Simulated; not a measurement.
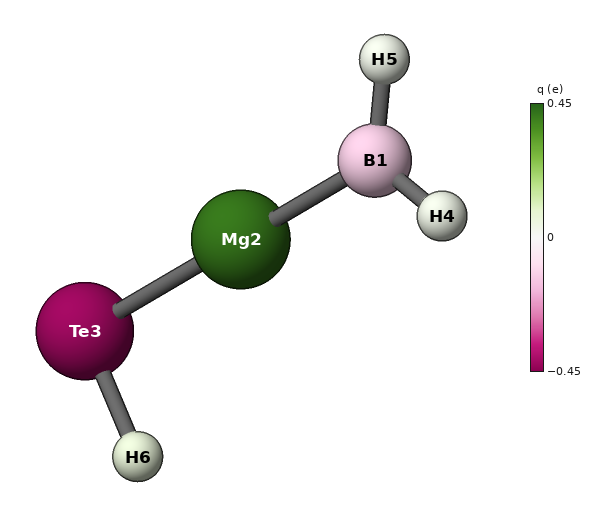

Atoms are coloured by their Mulliken charges. The computed structure is the end point of a PBE0-D4/def2-TZVP optimisation. No frequency run is at hand to confirm it as a minimum. Properties computed with RKS PBE0-D4/def2-TZVP, core potentials on Te.

Give the Mulliken charges atom by atom.

```tsv
atom	value (e)
B1	−0.12
Mg2	0.41
Te3	−0.42
H4	0.03
H5	0.03
H6	0.07
```

Mulliken values depend strongly on the basis set and can even reverse the polarity of a bond.

The PBE0-D4/def2-TZVP relaxation behind this (6 atoms in its input) took 39 s of wall time on 2 threads of Arm Neoverse V2. The host was shared with other jobs. The program was a development build.
